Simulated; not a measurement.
## BHO2: geometry relaxation

System: BHO2.
Method: r2SCAN/6-31G*, RKS.

The geometry comes from this level: PBE0-D4/def2-TZVP. Figures and captions count atoms from 1; the log counts them from 0 in places.

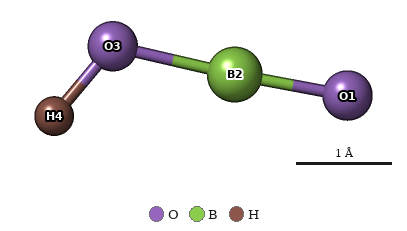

**Figure 1.** The starting structure (ball-and-stick view, seen on its broad side; atoms are numbered from 1 in the order of the input).

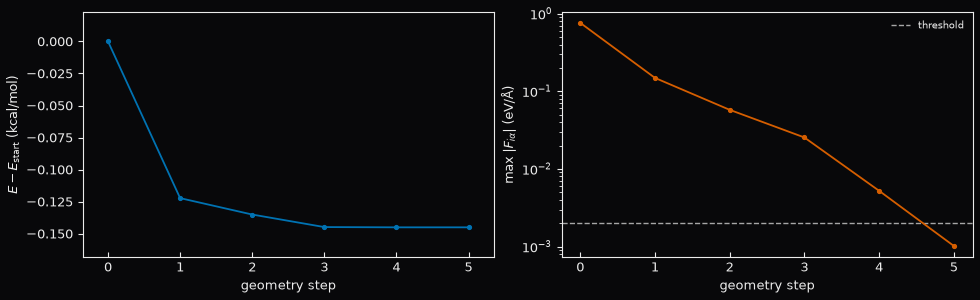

**Figure 2.** Progress of the relaxation, step by step (the first geometry is step 0 here and step 1 in the log). The atom that moves furthest after the best rigid fit is O3 (0.013 Å). By element the largest moves are O 0.013 Å, H 0.009 Å, B 0.004 Å. Among the contacts that change: O1–B2 1.210 → 1.220 Å, O3–H4 0.960 → 0.967 Å, B2–O3 1.322 → 1.327 Å. After 5 geometry steps the energy has fallen by 0.15 kcal/mol. The largest force component goes from 0.76 to 0.001 eV/Å. (Atoms are counted from 1 in the order of the input.)

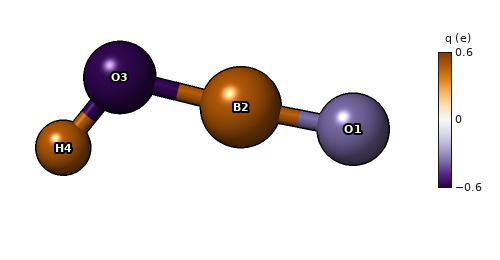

**Figure 3.** Mulliken charges, as the colour of each atom (ball-and-stick view, seen at a tilt; atoms are numbered from 1 in the order of the input). By element: O −0.57 to −0.37, B +0.47 and H +0.47 e.

The input and output of the run follow.

**Input**
```yaml
crystal:
  periodic: [false, false, false]
  atoms:
    - symbol: O
      position_ang: [-1.555100, 0.523500, 0.428500]
    - symbol: B
      position_ang: [-0.423900, 0.132000, 0.248600]
    - symbol: O
      position_ang: [0.816700, -0.302000, 0.108600]
    - symbol: H
      position_ang: [1.162300, -0.353500, -0.785700]
basis:
  gaussian:
    orbitals: 6-31G_st_-spherical.json
    final_grid: {core_spheres: 8, valence_spheres: 7, degree: 29}
hamiltonian: {xc: r2scan}
relax: {f_tol: 0.002}
```

Launch command:
```bash
dft run in.yaml --threads 1 --pin off --max-ram 3480MiB --events-out events.jsonl --progress --plain --runs-dir runs
```

**Output**
```
The last accepted step is kept in runs//last_step.txt (removed where the run ends without a failure and the disk answers)
Functional definition: r2SCAN
  name "r2SCAN"
  parameter k0 = 0.174
  parameter k1 = 0.065
  parameter a1 = 4.9479
  exchange = r2scan_x(k0 = k0, k1 = k1, a1 = a1)
  correlation = r2scan_c
455 factors; their error is unknown
mean field evaluation 1: about -4778.6628 eV, gradient 6.5e1 eV
mean field evaluation 2: about -4748.8699 eV, gradient 1.3e2 eV
mean field evaluation 4: about -4785.8692 eV, gradient 7.4e0 eV
mean field evaluation 8: about -4785.9402 eV, gradient 7.1e-2 eV
mean field -4785.94022771 eV, -175.8800593417 hartree, gradient 3.3e-5 eV, S^2 0.000000; 0 other end points of the search recorded, 0 dependent functions left out
the calculation of the forces begins
reference -4785.94023185 eV, -175.8800594937 hartree; 11, 11 occupied and 33, 33 virtual orbitals, 455 factors
relax step   1: F+E_penalty+E_count = -4785.94022771 eV  Δ(F+E_penalty+E_count) = +0.000e0 eV  max|allowed force component| = 7.611e-1 eV/Å  Δτ_max = 0.0000 Å  (22 SCF iters, accepted)
these checks for a lower state are left out or cut short: starts, cluster_reference, orbital_swaps, neighbouring_geometries, increment
455 factors; their error is unknown
mean field evaluation 16: about -4785.9714 eV, gradient 1.1e-3 eV
mean field -4785.94552860 eV, -175.8802541457 hartree, gradient 6.3e-5 eV, S^2 0.000000; 0 other end points of the search recorded, 0 dependent functions left out
the calculation of the forces begins
reference -4785.94553277 eV, -175.8802542990 hartree; 11, 11 occupied and 33, 33 virtual orbitals, 455 factors
relax step   2: F+E_penalty+E_count = -4785.94552860 eV  Δ(F+E_penalty+E_count) = -5.301e-3 eV  max|allowed force component| = 1.487e-1 eV/Å  Δτ_max = 0.0072 Å  (25 SCF iters, accepted)
these checks for a lower state are left out or cut short: starts, cluster_reference, orbital_swaps, neighbouring_geometries, increment
455 factors; their error is unknown
mean field -4785.94608428 eV, -175.8802745667 hartree, gradient 6.7e-5 eV, S^2 0.000000; 0 other end points of the search recorded, 0 dependent functions left out
the calculation of the forces begins
reference -4785.94608847 eV, -175.8802747205 hartree; 11, 11 occupied and 33, 33 virtual orbitals, 455 factors
relax step   3: F+E_penalty+E_count = -4785.94608428 eV  Δ(F+E_penalty+E_count) = -5.557e-4 eV  max|allowed force component| = 5.769e-2 eV/Å  Δτ_max = 0.0030 Å  (23 SCF iters, accepted)
these checks for a lower state are left out or cut short: starts, cluster_reference, orbital_swaps, neighbouring_geometries, increment
455 factors; their error is unknown
mean field -4785.94650833 eV, -175.8802901502 hartree, gradient 6.3e-5 eV, S^2 0.000000; 0 other end points of the search recorded, 0 dependent functions left out
the calculation of the forces begins
reference -4785.94651252 eV, -175.8802903040 hartree; 11, 11 occupied and 33, 33 virtual orbitals, 455 factors
relax step   4: F+E_penalty+E_count = -4785.94650833 eV  Δ(F+E_penalty+E_count) = -4.240e-4 eV  max|allowed force component| = 2.542e-2 eV/Å  Δτ_max = 0.0079 Å  (24 SCF iters, accepted)
these checks for a lower state are left out or cut short: starts, cluster_reference, orbital_swaps, neighbouring_geometries, increment
455 factors; their error is unknown
mean field evaluation 32: about -4785.9465 eV, gradient 1.5e-5 eV
mean field -4785.94651652 eV, -175.8802904510 hartree, gradient 6.7e-5 eV, S^2 0.000000; 0 other end points of the search recorded, 0 dependent functions left out
the calculation of the forces begins
reference -4785.94652071 eV, -175.8802906049 hartree; 11, 11 occupied and 33, 33 virtual orbitals, 455 factors
relax step   5: F+E_penalty+E_count = -4785.94651652 eV  Δ(F+E_penalty+E_count) = -8.187e-6 eV  max|allowed force component| = 5.228e-3 eV/Å  Δτ_max = 0.0011 Å  (17 SCF iters, accepted)
these checks for a lower state are left out or cut short: starts, cluster_reference, orbital_swaps, neighbouring_geometries, increment
455 factors; their error is unknown
mean field -4785.94651684 eV, -175.8802904627 hartree, gradient 1.5e-5 eV, S^2 0.000000; 0 other end points of the search recorded, 0 dependent functions left out
the calculation of the forces begins
reference -4785.94652102 eV, -175.8802906165 hartree; 11, 11 occupied and 33, 33 virtual orbitals, 455 factors
relax step   6: F+E_penalty+E_count = -4785.94651684 eV  Δ(F+E_penalty+E_count) = -3.179e-7 eV  max|allowed force component| = 1.019e-3 eV/Å  Δτ_max = 0.0001 Å  (17 SCF iters, accepted)
455 factors; their error is unknown
mean field -4785.94651684 eV, -175.8802904627 hartree, gradient 1.5e-5 eV, S^2 0.000000; 1 other end points of the search recorded, 0 dependent functions left out
the calculation of the forces begins
reference -4785.94652102 eV, -175.8802906165 hartree; 11, 11 occupied and 33, 33 virtual orbitals, 455 factors
Total energy: -4785.94652102 eV, -175.8802906165 hartree
Atom 0 at    -1.560642     0.525703     0.425844 Å, force     0.000790    -0.000289     0.000069 eV/Å
Atom 1 at    -0.420539     0.130843     0.248036 Å, force    -0.000483     0.000193    -0.000240 eV/Å
Atom 2 at     0.826070    -0.306066     0.117233 Å, force    -0.000665     0.000156     0.001019 eV/Å
Atom 3 at     1.155111    -0.350480    -0.791113 Å, force     0.000358    -0.000060    -0.000847 eV/Å
Dipole moment:     0.618887    -0.186422    -0.440613 e Å
```

**Trajectory as extended XYZ (Å, eV, eV/Å), 6 frames, from step=1 to step=6**
```
4
Properties=species:S:1:pos:R:3:forces:R:3 step=1 energy=-4785.94023
O    -1.5551    0.5235    0.4285   -0.7611   0.2617   0.1418
B    -0.4239    0.1320    0.2486    0.5372  -0.1785  -0.1765
O     0.8167   -0.3020    0.1086    0.1621  -0.0860   0.3425
H     1.1623   -0.3535   -0.7857    0.0619   0.0028  -0.3077
4
Properties=species:S:1:pos:R:3:forces:R:3 step=2 energy=-4785.94553
O    -1.5618    0.5258    0.4297   -0.0980   0.0326   0.0315
B    -0.4232    0.1317    0.2487    0.0231  -0.0019  -0.0788
O     0.8203   -0.3035    0.1106    0.0928  -0.0454   0.1487
H     1.1647   -0.3541   -0.7890   -0.0179   0.0146  -0.1014
4
Properties=species:S:1:pos:R:3:forces:R:3 step=3 energy=-4785.94608
O    -1.5629    0.5262    0.4293    0.0298  -0.0111   0.0054
B    -0.4228    0.1316    0.2484   -0.0467   0.0205  -0.0459
O     0.8222   -0.3043    0.1126    0.0577  -0.0250   0.0532
H     1.1635   -0.3535   -0.7904   -0.0408   0.0157  -0.0127
4
Properties=species:S:1:pos:R:3:forces:R:3 step=4 energy=-4785.94651
O    -1.5610    0.5258    0.4262   -0.0072   0.0024   0.0025
B    -0.4210    0.1310    0.2482    0.0254  -0.0083  -0.0099
O     0.8259   -0.3060    0.1168   -0.0115   0.0038   0.0046
H     1.1561   -0.3508   -0.7912   -0.0067   0.0022   0.0028
4
Properties=species:S:1:pos:R:3:forces:R:3 step=5 energy=-4785.94652
O    -1.5606    0.5257    0.4258    0.0003  -0.0001   0.0003
B    -0.4205    0.1308    0.2481   -0.0048   0.0017   0.0000
O     0.8260   -0.3061    0.1173    0.0052  -0.0016  -0.0030
H     1.1551   -0.3505   -0.7911   -0.0007   0.0000   0.0026
4
Properties=species:S:1:pos:R:3:forces:R:3 step=6 energy=-4785.94652
O    -1.5606    0.5257    0.4258    0.0008  -0.0003   0.0001
B    -0.4205    0.1308    0.2480   -0.0005   0.0002  -0.0002
O     0.8261   -0.3061    0.1172   -0.0007   0.0002   0.0010
H     1.1551   -0.3505   -0.7911    0.0004  -0.0001  -0.0008
```

**Summary**

- outcome: converged
- total energy: −175.880291 hartree
- basis functions: 44
- largest force: 0.001 eV/Å
- SCF solution under orbital rotations: stable
- dipole moment: 3.76 D
- hardware: 1 thread of AMD EPYC 7571, 12 GiB of memory available, shared host
- wall time: 9 s
- peak memory: 0.11 GiB
